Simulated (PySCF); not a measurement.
**Atomic calculation, with input and output: O³⁺**

O³⁺, configuration 1s2 2s2 2p1, multiplicity 2. Computed at this level: unrestricted PBE, ANO-RCC-VTZP, spin-free X2C-1e, Gaussian nucleus (PySCF).

Key numbers:

| quantity | value |
| --- | --- |
| outcome | converged |
| total energy | −71.222119 hartree |
| ⟨S²⟩ | 0.751 |
| ⟨L²⟩ | 2.00 |
| static polarisability | 1.35 bohr³ |
| C₆ of the like pair | 1.25 hartree bohr⁶ |
| SCF iterations | 4 |
| hardware | 1 CPU thread, shared host |
| CPU time | 0.73 s (integrals apart) |

Input:
```python
from pyscf import gto, scf, dft, mp, cc
import basis_set_exchange as bse
mol = gto.M(atom="O 0 0 0", charge=3, spin=1, symmetry="D2h",
            basis=gto.basis.parse(bse.get_basis("ANO-RCC-VTZP", elements=["O"], fmt="nwchem")),
            nucmod="G")
mf = dft.UKS(mol, xc="PBE").sfx2c1e()
mf.irrep_nelec = {'Ag': (2, 2), 'B2u': (1, 0)}
mf.kernel()
```

The script is an equivalent of what the driver set up; the driver started from orbitals of its own, so the log can be shorter than this script's would be, and it computed the properties (radii, ⟨L²⟩, response) afterwards. It held the occupations shell by shell, which the script's counts by irreducible representation don't always enforce.

Log (extracts):
```
damping factor = 0
level_shift factor = 0
DIIS = <class 'pyscf.scf.diis.CDIIS'>
diis_start_cycle = 1
diis_space = 10
diis_damp = 0
SCF conv_tol = 1e-09
SCF conv_tol_grad = None
number electrons alpha = 3  beta = 2
XC functionals = PBE
    J. P. Perdew, K. Burke, and M. Ernzerhof.,  Phys. Rev. Lett. 77, 3865 (1996)
    J. P. Perdew, K. Burke, and M. Ernzerhof.,  Phys. Rev. Lett. 78, 1396 (1997)
    J. P. Perdew, K. Burke, and M. Ernzerhof.,  Phys. Rev. Lett. 77, 3865 (1996)
    J. P. Perdew, K. Burke, and M. Ernzerhof.,  Phys. Rev. Lett. 78, 1396 (1997)
cycle= 1 E= -71.2221018005749  delta_E= -0.00326  |g|= 0.00836  |ddm|= 0.0352
cycle= 2 E= -71.2221190252162  delta_E= -1.72e-05  |g|= 0.000769  |ddm|= 0.00295
cycle= 3 E= -71.2221191881898  delta_E= -1.63e-07  |g|= 2.2e-05  |ddm|= 0.000317
cycle= 4 E= -71.2221191883279  delta_E= -1.38e-10  |g|= 3.35e-06  |ddm|= 1.08e-05
converged SCF energy = -71.2221191883279  <S^2> = 0.75099382  2S+1 = 2.0009936
```

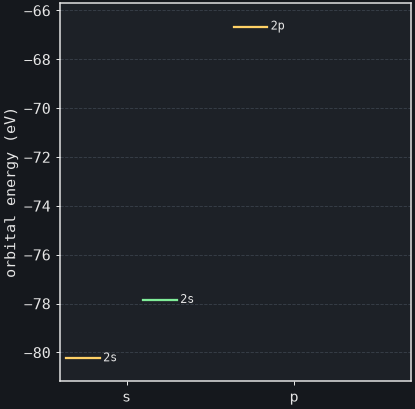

**Figure 1.** Orbital energies of the mean field, from the top down to −80.2 eV, by angular momentum, α spin at the left of each column and β at the right; ×n counts the orbitals under one label. The highest filled orbital is 2p α at −66.7 eV, the lowest empty one p α at −65.3 eV.
